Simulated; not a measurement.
**Si2H6O7 (charge +1): single-point calculation**

- system: Si2H6O7, charge +1, multiplicity 2
- method: MRCI-RELAXED/STO-3G, ROHF, sfX2C

The geometry is that of the parent species in another charge or spin state. The geometry comes from this level: PBE0-D4/def2-TZVP.

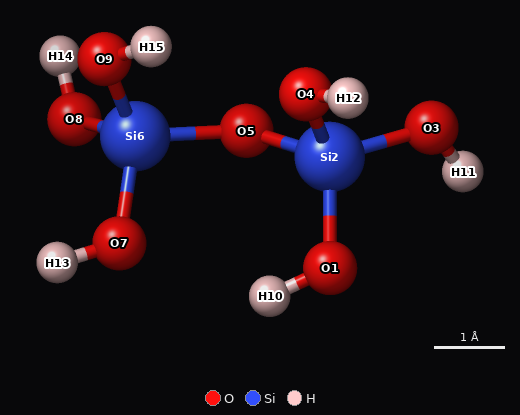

The input geometry (ball-and-stick view, seen at a tilt; atoms are numbered from 1 in the order of the input).

## Results in brief

| quantity | value |
| --- | --- |
| outcome | converged |
| total energy | −1093.104645 hartree |
| SCF energy | −1092.739083 hartree |
| correlation energy | −0.365562 hartree |
| basis functions | 59 |
| ⟨S²⟩ | 0.750 |
| SCF solution under orbital rotations | stable |
| hardware | 1 thread of Arm Neoverse V2, 24 GiB of memory available, shared host |
| wall time | 49 s |
| peak memory | 0.35 GiB |

## Input file
```yaml
crystal:
  periodic: [false, false, false]
  atoms:
    - symbol: O
      position_ang: [-1.128140, 0.998840, -1.724240]
    - symbol: Si
      position_ang: [-0.854130, -0.483910, -1.106030]
    - symbol: O
      position_ang: [-1.046820, -1.569940, -2.294730]
    - symbol: O
      position_ang: [-1.861390, -0.881060, 0.125650]
    - symbol: O
      position_ang: [0.618750, -0.535010, -0.414950]
    - symbol: Si
      position_ang: [1.132590, 0.243100, 0.919230]
    - symbol: O
      position_ang: [0.783030, 1.812660, 0.597270]
    - symbol: O
      position_ang: [2.730280, 0.115100, 1.165410]
    - symbol: O
      position_ang: [0.368200, -0.341800, 2.234310]
    - symbol: H
      position_ang: [-0.705570, 1.712520, -1.234420]
    - symbol: H
      position_ang: [-0.763300, -1.305240, -3.170900]
    - symbol: H
      position_ang: [-2.798580, -0.930510, -0.066820]
    - symbol: H
      position_ang: [1.023560, 2.464470, 1.256880]
    - symbol: H
      position_ang: [3.031800, -0.654930, 1.649410]
    - symbol: H
      position_ang: [-0.530270, -0.644320, 2.063930]
basis:
  gaussian:
    orbitals: STO-3G
total_charge: 1
magnetization:
  spin_polarized: false
  initial_magnetization: 1
hamiltonian:
  pseudopotentials: {relativity: scalar}
correlation:
  method: fic_mrcisd_q_relaxed
  active_space: {window: {electrons: 7, orbitals: 8}}
  electrons: outside_noble_gas
```

Run as:
```bash
dft run job.yaml --threads 1 --pin off --max-ram 3480MiB --events-out events.jsonl --progress --plain --runs-dir runs
```

## What the program printed
```
Functional definition: HF
  name "HF"
  exchange = exact_x
  correlation = 0
788 factors; integrals over basis functions are off by at most 3.3e-5 eV
mean field evaluation 1: about -29726.0138 eV, gradient 4.4e1 eV
mean field evaluation 2: about -29726.1909 eV, gradient 4.4e1 eV
mean field evaluation 4: about -29731.3070 eV, gradient 2.7e1 eV
mean field evaluation 8: about -29732.9062 eV, gradient 1.5e1 eV
mean field evaluation 16: about -29734.4911 eV, gradient 9.3e-3 eV
mean field evaluation 32: about -29732.8301 eV, gradient 5.3e0 eV
mean field evaluation 64: about -29734.9451 eV, gradient 6.7e-2 eV
mean field evaluation 96: about -29732.2223 eV, gradient 7.1e0 eV
mean field -29734.94525216 eV, -1092.7390829472 hartree, gradient 7.2e-6 eV, S^2 0.750000; 11 other end points of the search recorded, 0 dependent functions left out
reference -29734.94525216 eV, -1092.7390829472 hartree; 45, 44 occupied and 14, 15 virtual orbitals, 788 factors
state -29736.15761874 eV, -1092.7836365971 hartree
contracted CI cycle   1: correlation 0.00000000 eV, 0.0000000000 hartree, residual 2.19e1 eV
contracted CI cycle   2: correlation -7.24311080 eV, -0.2661794124 hartree, residual 4.52e0 eV
contracted CI cycle   3: correlation -7.62701454 eV, -0.2802876146 hartree, residual 1.30e0 eV
contracted CI cycle   4: correlation -7.66002070 eV, -0.2815005686 hartree, residual 4.84e-1 eV
contracted CI cycle   5: correlation -7.66591392 eV, -0.2817171405 hartree, residual 2.73e-1 eV
contracted CI cycle   6: correlation -7.66775675 eV, -0.2817848632 hartree, residual 1.35e-1 eV
contracted CI cycle   7: correlation -7.66814751 eV, -0.2817992234 hartree, residual 5.71e-2 eV
contracted CI cycle   8: correlation -7.66821381 eV, -0.2818016597 hartree, residual 2.19e-2 eV
contracted CI cycle   9: correlation -7.66822430 eV, -0.2818020455 hartree, residual 8.86e-3 eV
contracted CI cycle  10: correlation -7.66822615 eV, -0.2818021132 hartree, residual 4.21e-3 eV
contracted CI cycle  11: correlation -7.66822658 eV, -0.2818021290 hartree, residual 2.15e-3 eV
state -29736.15761874 eV, -1092.7836365971 hartree; corrected -29744.89269589 eV, -1093.1046447616 hartree
state -29736.03323086 eV, -1092.7790654267 hartree
contracted CI cycle   1: correlation 0.00000000 eV, 0.0000000000 hartree, residual 2.14e1 eV
contracted CI cycle   2: correlation -6.95138235 eV, -0.2554585894 hartree, residual 4.33e0 eV
contracted CI cycle   3: correlation -7.31941558 eV, -0.2689835614 hartree, residual 1.19e0 eV
contracted CI cycle   4: correlation -7.34877187 eV, -0.2700623852 hartree, residual 3.94e-1 eV
contracted CI cycle   5: correlation -7.35269660 eV, -0.2702066161 hartree, residual 2.12e-1 eV
contracted CI cycle   6: correlation -7.35378340 eV, -0.2702465555 hartree, residual 1.04e-1 eV
contracted CI cycle   7: correlation -7.35401165 eV, -0.2702549435 hartree, residual 4.30e-2 eV
contracted CI cycle   8: correlation -7.35405084 eV, -0.2702563836 hartree, residual 1.87e-2 eV
contracted CI cycle   9: correlation -7.35405896 eV, -0.2702566819 hartree, residual 9.39e-3 eV
contracted CI cycle  10: correlation -7.35406102 eV, -0.2702567578 hartree, residual 5.28e-3 eV
contracted CI cycle  11: correlation -7.35406171 eV, -0.2702567829 hartree, residual 2.65e-3 eV
state -29736.03323086 eV, -1092.7790654267 hartree; corrected -29744.39492250 eV, -1093.0863519270 hartree
state -29736.15761874 eV, -1092.7836365971 hartree; corrected -29744.89269589 eV, -1093.1046447616 hartree
Total energy: -29744.89269589 eV, -1093.1046447616 hartree
Relativity: scalar
```
